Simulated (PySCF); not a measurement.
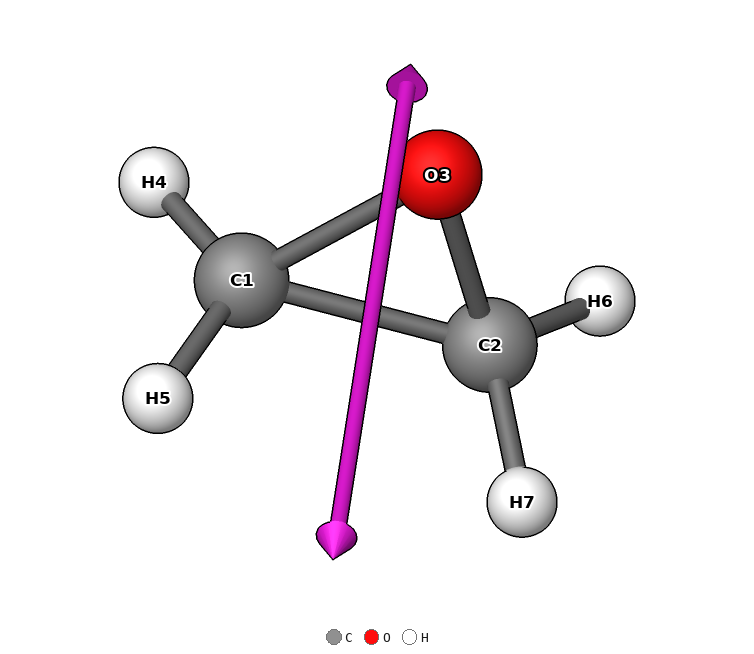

The double arrow shows the direction of the transition dipole to excited singlet state 1 (its length means nothing). Geometry: a frame of a GFN2-xTB molecular-dynamics simulation, not a minimum. Level of theory: TDDFT PBE0/def2-SVPD, vertical, gas phase, core orbitals frozen in the response (PySCF 2.14.0).

Give its energy, strength and character.

7.51 eV (165 nm), oscillator strength 0.033, mainly HOMO → LUMO (weight 0.97); transition dipole 1.07 D.

Cost: the TDDFT PBE0/def2-SVPD run behind this (7 atoms in its input) took 9.1 s of wall time on one thread (processor not recorded).
